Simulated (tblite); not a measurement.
C5H10ClSi: geometry relaxation (part 2 of 4)

C5H10ClSi, multiplicity 2; GFN2-xTB geometry optimisation, gas phase (tblite 0.8.0). It belongs to a series of runs on one base structure; here: H added to sp2 C.

Geometry of the input (Å):
```
C  -2.5114  0.0668  0.1842
C  -1.2207  0.2140  -0.5564
C  -0.2636  -0.8907  -0.0928
C  0.8495  -0.0198  -0.6487
C  2.1265  -0.4446  0.0658
Cl 3.4993  0.5063  -0.5128
Si -0.0059  1.4516  0.0876
H  -3.3198  0.3348  -0.5581
H  -2.6551  -1.0182  0.3838
H  -1.2884  0.2395  -1.6374
H  -0.3177  -1.8345  -0.6520
H  -0.2796  -0.9857  1.0142
H  0.9386  0.0508  -1.7126
H  2.3000  -1.5105  -0.2003
H  2.0452  -0.3993  1.1667
H  0.0906  1.5764  1.5536
H  0.0055  2.6752  -0.6864
```

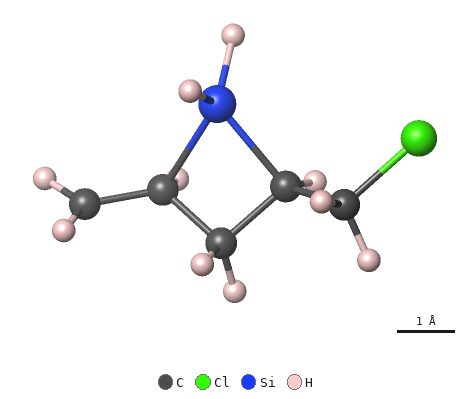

The geometry at step 29 of the log (ball-and-stick view, seen at a tilt).

## Trajectory as extended XYZ, continued
```
17
Properties=species:S:1:pos:R:3:forces:R:3 step=18 energy=-598.04962
C    -2.6767   -0.1111   -0.0235    0.0430  -0.0900  -0.0540
C    -1.3748    0.0861   -0.5682    0.0250  -0.1580  -0.0440
C    -0.2700   -0.9343   -0.2603    0.1220   0.0630   0.0160
C     0.9565   -0.0382   -0.5288   -0.1000   0.1320  -0.0480
C     2.2530   -0.4779    0.1143   -0.0880   0.0310  -0.0520
Cl    3.6130    0.5460   -0.4390   -0.0980  -0.0070   0.0630
Si   -0.0346    1.5032    0.0432    0.0570  -0.0170  -0.0650
H    -3.5128    0.4214   -0.4375   -0.0160   0.0070   0.0760
H    -2.8691   -0.7910    0.7902    0.1380   0.2020  -0.0250
H    -1.4261    0.2892   -1.6452    0.0130   0.0320   0.0980
H    -0.2880   -1.8635   -0.8401   -0.1270   0.1540   0.0300
H    -0.3287   -1.1772    0.8032    0.0850  -0.1740  -0.0780
H     1.1279   -0.0046   -1.6131   -0.0540   0.0180   0.1200
H     2.4890   -1.4957   -0.1917    0.1130  -0.1190   0.0430
H     2.2345   -0.4116    1.2010   -0.0450   0.0060   0.0210
H     0.0398    1.7168    1.4867   -0.0630  -0.0670  -0.0310
H     0.0598    2.7544   -0.6929   -0.0060  -0.0150  -0.0670
17
Properties=species:S:1:pos:R:3:forces:R:3 step=20 energy=-598.07047
C    -2.6704   -0.1094   -0.0182    0.0270  -0.0520  -0.0290
C    -1.3797    0.0739   -0.5770    0.1140  -0.0930   0.0160
C    -0.2725   -0.9433   -0.2744    0.1950  -0.0200  -0.0030
C     0.9562   -0.0415   -0.5173   -0.1320   0.1040  -0.1180
C     2.2560   -0.4840    0.1180   -0.1870   0.0550   0.0440
Cl    3.5931    0.5622   -0.4211    0.0530   0.0600  -0.0190
Si   -0.0413    1.5065    0.0431    0.1410  -0.1160  -0.1010
H    -3.5009    0.4229   -0.4337   -0.1550   0.0590   0.0370
H    -2.8482   -0.7283    0.8391    0.0850   0.0640   0.0960
H    -1.4549    0.2763   -1.6513    0.1250   0.0310   0.0780
H    -0.2864   -1.8506   -0.8843   -0.1080   0.0800  -0.0310
H    -0.3290   -1.2434    0.7773    0.0340   0.0170  -0.1310
H     1.1424    0.0044   -1.5980   -0.1180   0.0180   0.0580
H     2.5099   -1.5018   -0.1792    0.0440  -0.0490   0.0040
H     2.2326   -0.4085    1.2002   -0.0390  -0.0540   0.1830
H     0.0202    1.7284    1.4865   -0.0700  -0.0620  -0.0520
H     0.0660    2.7481   -0.7112   -0.0090  -0.0420  -0.0320
17
Properties=species:S:1:pos:R:3:forces:R:3 step=21 energy=-598.07847
C    -2.6697   -0.1110   -0.0177   -0.0430  -0.1070   0.1330
C    -1.3828    0.0619   -0.5816    0.0990   0.0070   0.0360
C    -0.2694   -0.9494   -0.2855    0.0860  -0.0560  -0.0190
C     0.9554   -0.0411   -0.5122   -0.0520  -0.0110  -0.0830
C     2.2557   -0.4857    0.1228   -0.1240   0.0340   0.0910
Cl    3.5867    0.5722   -0.4114    0.0620   0.0590  -0.0280
Si   -0.0419    1.5050    0.0398    0.1150  -0.0770  -0.0580
H    -3.5019    0.4252   -0.4287   -0.1040   0.0310   0.0380
H    -2.8412   -0.6899    0.8732    0.1050   0.1040  -0.0200
H    -1.4691    0.2708   -1.6523    0.1700   0.0140   0.0390
H    -0.2865   -1.8431   -0.9120   -0.0600   0.0240  -0.0760
H    -0.3312   -1.2787    0.7563    0.0400   0.0810  -0.0870
H     1.1510    0.0083   -1.5881   -0.1240   0.0320  -0.0490
H     2.5246   -1.5037   -0.1729   -0.0340   0.0560   0.0090
H     2.2356   -0.4093    1.2057   -0.0600  -0.0710   0.1680
H     0.0078    1.7368    1.4829   -0.0670  -0.0680  -0.0660
H     0.0700    2.7437   -0.7198   -0.0080  -0.0520  -0.0280
17
Properties=species:S:1:pos:R:3:forces:R:3 step=23 energy=-598.08903
C    -2.6653   -0.1087   -0.0076   -0.0100   0.0220  -0.0420
C    -1.3808    0.0496   -0.5838   -0.0290   0.1190   0.0760
C    -0.2630   -0.9585   -0.2988   -0.1180  -0.0400  -0.0730
C     0.9524   -0.0421   -0.5110    0.1020  -0.1300   0.0140
C     2.2483   -0.4849    0.1327    0.0690   0.0090   0.0840
Cl    3.5776    0.5861   -0.4024    0.0000   0.0060   0.0260
Si   -0.0372    1.4985    0.0352   -0.0110   0.0180   0.0020
H    -3.5010    0.4258   -0.4234    0.0030  -0.0310   0.0850
H    -2.8228   -0.6436    0.9073    0.0570  -0.0020   0.0990
H    -1.4755    0.2615   -1.6514    0.1700   0.0050  -0.0080
H    -0.2887   -1.8332   -0.9470    0.0020  -0.0640  -0.1080
H    -0.3327   -1.3130    0.7306    0.0690   0.0790   0.0210
H     1.1513    0.0156   -1.5823   -0.0660   0.0150  -0.1480
H     2.5347   -1.5012   -0.1650   -0.1000   0.1440   0.0250
H     2.2318   -0.4135    1.2194   -0.0880  -0.0510   0.0420
H    -0.0095    1.7417    1.4762   -0.0510  -0.0730  -0.0530
H     0.0735    2.7319   -0.7304    0.0020  -0.0270  -0.0420
17
Properties=species:S:1:pos:R:3:forces:R:3 step=25 energy=-598.10309
C    -2.6576   -0.1049    0.0008   -0.0180  -0.0010   0.0860
C    -1.3746    0.0499   -0.5801   -0.0340   0.0810  -0.0330
C    -0.2630   -0.9705   -0.3143   -0.0900   0.0240  -0.0570
C     0.9516   -0.0517   -0.5143    0.0730  -0.0020   0.0000
C     2.2402   -0.4813    0.1487    0.1370   0.0310  -0.0400
Cl    3.5660    0.6012   -0.3906   -0.0630  -0.0440   0.1210
Si   -0.0308    1.4907    0.0284   -0.1070   0.0300  -0.0040
H    -3.4999    0.4238   -0.4105    0.0340  -0.0370   0.0860
H    -2.7910   -0.5979    0.9465    0.0260   0.0210  -0.0100
H    -1.4608    0.2539   -1.6498    0.0730   0.0260  -0.0160
H    -0.2955   -1.8253   -0.9895    0.0070  -0.0700  -0.0200
H    -0.3230   -1.3403    0.7093    0.0350   0.0260   0.0140
H     1.1398    0.0263   -1.5891    0.0630  -0.0740  -0.0260
H     2.5350   -1.4897   -0.1537   -0.0400   0.0210   0.0180
H     2.2138   -0.4228    1.2393   -0.0830   0.0230  -0.0980
H    -0.0333    1.7340    1.4655   -0.0230  -0.0460   0.0150
H     0.0760    2.7166   -0.7481    0.0110  -0.0090  -0.0350
17
Properties=species:S:1:pos:R:3:forces:R:3 step=26 energy=-598.10607
C    -2.6549   -0.1040    0.0028    0.0050   0.0050   0.0900
C    -1.3725    0.0543   -0.5790   -0.0040   0.0220  -0.0460
C    -0.2652   -0.9718   -0.3167    0.0040   0.0260  -0.0290
C     0.9522   -0.0540   -0.5159    0.0020   0.0530  -0.0300
C     2.2402   -0.4802    0.1505    0.0450   0.0290  -0.0550
Cl    3.5612    0.6032   -0.3858   -0.0190  -0.0180   0.1170
Si   -0.0313    1.4906    0.0270   -0.0850  -0.0070  -0.0210
H    -3.4977    0.4227   -0.4059   -0.0080  -0.0160   0.0710
H    -2.7802   -0.5914    0.9519    0.0080   0.0090   0.0010
H    -1.4531    0.2536   -1.6498    0.0300   0.0390  -0.0230
H    -0.2984   -1.8248   -0.9961   -0.0040  -0.0390   0.0180
H    -0.3173   -1.3437    0.7078    0.0040   0.0300  -0.0310
H     1.1358    0.0275   -1.5925    0.0910  -0.0900   0.0170
H     2.5324   -1.4877   -0.1505    0.0000  -0.0360   0.0020
H     2.2047   -0.4239    1.2405   -0.0610   0.0350  -0.0830
H    -0.0387    1.7279    1.4645   -0.0180  -0.0320   0.0220
H     0.0760    2.7138   -0.7541    0.0100  -0.0100  -0.0210
17
Properties=species:S:1:pos:R:3:forces:R:3 step=28 energy=-598.11054
C    -2.6513   -0.1029    0.0091    0.0400   0.0310   0.0350
C    -1.3712    0.0592   -0.5803    0.0320  -0.0490  -0.0170
C    -0.2669   -0.9727   -0.3230    0.0940   0.0090  -0.0040
C     0.9533   -0.0540   -0.5188   -0.0590   0.0390  -0.0670
C     2.2417   -0.4782    0.1499   -0.1280  -0.0230  -0.0220
Cl    3.5549    0.6064   -0.3713    0.0870   0.0510   0.0690
Si   -0.0374    1.4902    0.0238   -0.0130  -0.0420  -0.0200
H    -3.4964    0.4210   -0.3946   -0.0510   0.0100   0.0490
H    -2.7662   -0.5790    0.9638    0.0060  -0.0190   0.0270
H    -1.4439    0.2555   -1.6519   -0.0470   0.0360  -0.0220
H    -0.3021   -1.8257   -1.0058   -0.0030   0.0270   0.0560
H    -0.3104   -1.3495    0.7012   -0.0330   0.0450  -0.0600
H     1.1385    0.0234   -1.5951    0.0930  -0.0610   0.0040
H     2.5311   -1.4874   -0.1460    0.0270  -0.0470  -0.0200
H     2.1902   -0.4230    1.2375   -0.0300   0.0290  -0.0040
H    -0.0480    1.7194    1.4638   -0.0150  -0.0200  -0.0080
H     0.0772    2.7095   -0.7638    0.0020  -0.0150   0.0030
17
Properties=species:S:1:pos:R:3:forces:R:3 step=29 energy=-598.11338
C    -2.6486   -0.1010    0.0159    0.0490   0.0420  -0.0110
C    -1.3708    0.0597   -0.5824    0.0280  -0.0580   0.0030
C    -0.2659   -0.9737   -0.3297    0.0790   0.0030   0.0030
C     0.9536   -0.0533   -0.5220   -0.0460  -0.0030  -0.0720
C     2.2406   -0.4771    0.1497   -0.1640  -0.0500   0.0110
Cl    3.5531    0.6104   -0.3582    0.1150   0.0690   0.0440
Si   -0.0426    1.4882    0.0207    0.0330  -0.0380  -0.0120
H    -3.4974    0.4196   -0.3845   -0.0460   0.0150   0.0380
H    -2.7580   -0.5671    0.9760    0.0210  -0.0320   0.0270
H    -1.4404    0.2572   -1.6542   -0.0980   0.0190  -0.0090
H    -0.3037   -1.8259   -1.0143    0.0080   0.0510   0.0580
H    -0.3082   -1.3543    0.6926   -0.0370   0.0420  -0.0400
H     1.1451    0.0184   -1.5963    0.0770  -0.0250  -0.0350
H     2.5321   -1.4874   -0.1432    0.0240  -0.0210  -0.0280
H     2.1811   -0.4219    1.2360   -0.0230   0.0180   0.0390
H    -0.0557    1.7150    1.4622   -0.0130  -0.0170  -0.0310
H     0.0787    2.7053   -0.7699   -0.0050  -0.0140   0.0140
17
Properties=species:S:1:pos:R:3:forces:R:3 step=31 energy=-598.11838
C    -2.6418   -0.0941    0.0309    0.0160   0.0190  -0.0550
C    -1.3696    0.0574   -0.5868   -0.0210  -0.0050   0.0080
C    -0.2619   -0.9758   -0.3438   -0.0300   0.0100   0.0030
C     0.9535   -0.0530   -0.5318    0.0420  -0.0530  -0.0430
C     2.2327   -0.4764    0.1513   -0.0260  -0.0280   0.0460
Cl    3.5551    0.6206   -0.3307    0.0370   0.0110   0.0420
Si   -0.0503    1.4816    0.0143    0.0940   0.0020  -0.0170
H    -3.5007    0.4166   -0.3633    0.0060   0.0150   0.0220
H    -2.7426   -0.5446    1.0001    0.0580  -0.0410   0.0020
H    -1.4405    0.2602   -1.6584   -0.1630  -0.0210   0.0210
H    -0.3045   -1.8248   -1.0298    0.0240   0.0250   0.0160
H    -0.3080   -1.3607    0.6744   -0.0110   0.0170   0.0350
H     1.1624    0.0080   -1.6018    0.0290   0.0340  -0.0890
H     2.5347   -1.4858   -0.1398    0.0020   0.0360  -0.0200
H     2.1639   -0.4199    1.2364   -0.0370  -0.0090   0.0580
H    -0.0707    1.7075    1.4565   -0.0040  -0.0200  -0.0480
H     0.0814    2.6952   -0.7791   -0.0140   0.0070   0.0180
17
Properties=species:S:1:pos:R:3:forces:R:3 step=33 energy=-598.12340
C    -2.6336   -0.0851    0.0426   -0.0480  -0.0580   0.0290
C    -1.3684    0.0566   -0.5906   -0.0590   0.0550  -0.0180
C    -0.2600   -0.9759   -0.3539   -0.0670   0.0170  -0.0060
C     0.9554   -0.0558   -0.5457    0.0860  -0.0120   0.0090
C     2.2230   -0.4772    0.1555    0.1560   0.0480   0.0240
Cl    3.5597    0.6293   -0.3038   -0.0870  -0.0800   0.0680
Si   -0.0487    1.4750    0.0073    0.0880   0.0270  -0.0500
H    -3.5022    0.4151   -0.3450    0.0400   0.0200   0.0130
H    -2.7236   -0.5330    1.0162    0.0630  -0.0160  -0.0470
H    -1.4545    0.2607   -1.6604   -0.1370  -0.0350   0.0090
H    -0.3030   -1.8226   -1.0385    0.0050  -0.0420  -0.0370
H    -0.3094   -1.3607    0.6637    0.0240   0.0120   0.0500
H     1.1792    0.0012   -1.6141   -0.0200   0.0320  -0.0370
H     2.5353   -1.4824   -0.1393    0.0040   0.0420   0.0180
H     2.1444   -0.4185    1.2407   -0.0500  -0.0410   0.0080
H    -0.0827    1.6985    1.4487    0.0120  -0.0210  -0.0330
H     0.0820    2.6869   -0.7847   -0.0100   0.0490   0.0010
17
Properties=species:S:1:pos:R:3:forces:R:3 step=34 energy=-598.12698
C    -2.6283   -0.0804    0.0494   -0.0700  -0.0870   0.0740
C    -1.3683    0.0586   -0.5931   -0.0570   0.0620  -0.0340
C    -0.2599   -0.9743   -0.3593   -0.0410   0.0190  -0.0200
C     0.9586   -0.0580   -0.5563    0.0690   0.0230   0.0370
C     2.2187   -0.4774    0.1584    0.1840   0.0760   0.0040
Cl    3.5614    0.6330   -0.2832   -0.1200  -0.1010   0.0710
Si   -0.0441    1.4717    0.0011    0.0590   0.0310  -0.0670
H    -3.5021    0.4153   -0.3320    0.0480   0.0200   0.0140
H    -2.7071   -0.5302    1.0232    0.0410  -0.0090  -0.0430
H    -1.4683    0.2608   -1.6613   -0.0960  -0.0320  -0.0140
H    -0.3026   -1.8218   -1.0413   -0.0150  -0.0680  -0.0580
H    -0.3084   -1.3575    0.6596    0.0360   0.0220   0.0310
H     1.1895   -0.0028   -1.6249   -0.0440   0.0170   0.0230
H     2.5349   -1.4801   -0.1391    0.0210   0.0270   0.0460
H     2.1273   -0.4180    1.2432   -0.0420  -0.0630  -0.0240
H    -0.0898    1.6894    1.4427    0.0280  -0.0170  -0.0280
H     0.0814    2.6837   -0.7887   -0.0010   0.0790  -0.0110
17
Properties=species:S:1:pos:R:3:forces:R:3 step=36 energy=-598.13426
C    -2.6200   -0.0776    0.0645   -0.0180  -0.0640   0.0950
C    -1.3716    0.0642   -0.5999   -0.0050   0.0060  -0.0260
C    -0.2603   -0.9709   -0.3736    0.0370   0.0020  -0.0410
C     0.9681   -0.0613   -0.5755   -0.0320   0.0390   0.0470
C     2.2170   -0.4758    0.1650    0.0140   0.0290  -0.0090
Cl    3.5591    0.6384   -0.2331   -0.0370  -0.0270   0.0360
Si   -0.0324    1.4681   -0.0167   -0.0400   0.0290  -0.0660
H    -3.5007    0.4183   -0.3004    0.0460   0.0040   0.0300
H    -2.6675   -0.5193    1.0430   -0.0190  -0.0150  -0.0100
H    -1.5032    0.2601   -1.6645   -0.0100  -0.0270  -0.0490
H    -0.3047   -1.8214   -1.0535   -0.0330  -0.0310  -0.0460
H    -0.3021   -1.3552    0.6479    0.0260   0.0600  -0.0440
H     1.2097   -0.0105   -1.6441   -0.0620  -0.0050   0.1040
H     2.5387   -1.4752   -0.1338    0.0520  -0.0080   0.0790
H     2.0876   -0.4207    1.2469    0.0000  -0.0960  -0.0390
H    -0.1057    1.6681    1.4274    0.0630   0.0010  -0.0460
H     0.0809    2.6826   -0.8013    0.0170   0.1060  -0.0160
17
Properties=species:S:1:pos:R:3:forces:R:3 step=38 energy=-598.13949
C    -2.6158   -0.0822    0.0798    0.0760   0.0420  -0.0330
C    -1.3768    0.0648   -0.6066    0.0350  -0.0470   0.0030
C    -0.2588   -0.9706   -0.3906    0.0080  -0.0040  -0.0300
C     0.9738   -0.0620   -0.5831   -0.0780  -0.0100   0.0120
C     2.2177   -0.4739    0.1708   -0.1510  -0.0690   0.0120
Cl    3.5539    0.6431   -0.1925    0.0690   0.0770  -0.0040
Si   -0.0291    1.4684   -0.0347   -0.0970   0.0330  -0.0410
H    -3.4982    0.4209   -0.2723    0.0420  -0.0190   0.0420
H    -2.6409   -0.5003    1.0668   -0.0300  -0.0610   0.0560
H    -1.5290    0.2576   -1.6700    0.0130  -0.0430  -0.0140
H    -0.3088   -1.8210   -1.0739   -0.0030   0.0410  -0.0120
H    -0.2952   -1.3595    0.6296   -0.0040   0.0530  -0.0480
H     1.2222   -0.0157   -1.6481   -0.0310   0.0120   0.0370
H     2.5494   -1.4717   -0.1225    0.0340  -0.0160   0.0440
H     2.0617   -0.4298    1.2483    0.0180  -0.0800   0.0300
H    -0.1163    1.6555    1.4114    0.0780   0.0220  -0.0600
H     0.0833    2.6883   -0.8140    0.0210   0.0700   0.0030
17
Properties=species:S:1:pos:R:3:forces:R:3 step=39 energy=-598.14248
C    -2.6111   -0.0834    0.0918    0.1070   0.0680  -0.0610
C    -1.3794    0.0628   -0.6114    0.0280  -0.0480   0.0050
C    -0.2576   -0.9722   -0.4042   -0.0330   0.0000  -0.0120
C     0.9751   -0.0629   -0.5870   -0.0570  -0.0270  -0.0040
C     2.2145   -0.4738    0.1757   -0.1430  -0.0810   0.0260
Cl    3.5514    0.6494   -0.1664    0.0550   0.0820  -0.0050
Si   -0.0306    1.4682   -0.0472   -0.1020   0.0360  -0.0300
H    -3.4953    0.4215   -0.2535    0.0340  -0.0240   0.0410
H    -2.6249   -0.4834    1.0871   -0.0130  -0.0680   0.0320
H    -1.5449    0.2536   -1.6742    0.0160  -0.0580   0.0250
H    -0.3107   -1.8194   -1.0922    0.0170   0.0640   0.0030
H    -0.2923   -1.3650    0.6137   -0.0200   0.0270  -0.0250
H     1.2303   -0.0182   -1.6485   -0.0090   0.0250  -0.0220
H     2.5580   -1.4690   -0.1134    0.0070  -0.0130   0.0100
H     2.0471   -0.4382    1.2512    0.0120  -0.0570   0.0580
H    -0.1227    1.6502    1.3994    0.0810   0.0340  -0.0550
H     0.0862    2.6918   -0.8225    0.0190   0.0420   0.0140
```

The GFN2-xTB geometry optimisation behind this (17 atoms in its input) took 0.65 s of wall time on one thread of Arm Neoverse V1, with a peak memory of 0.17 GiB. The host was shared with other jobs, which can slow a run.
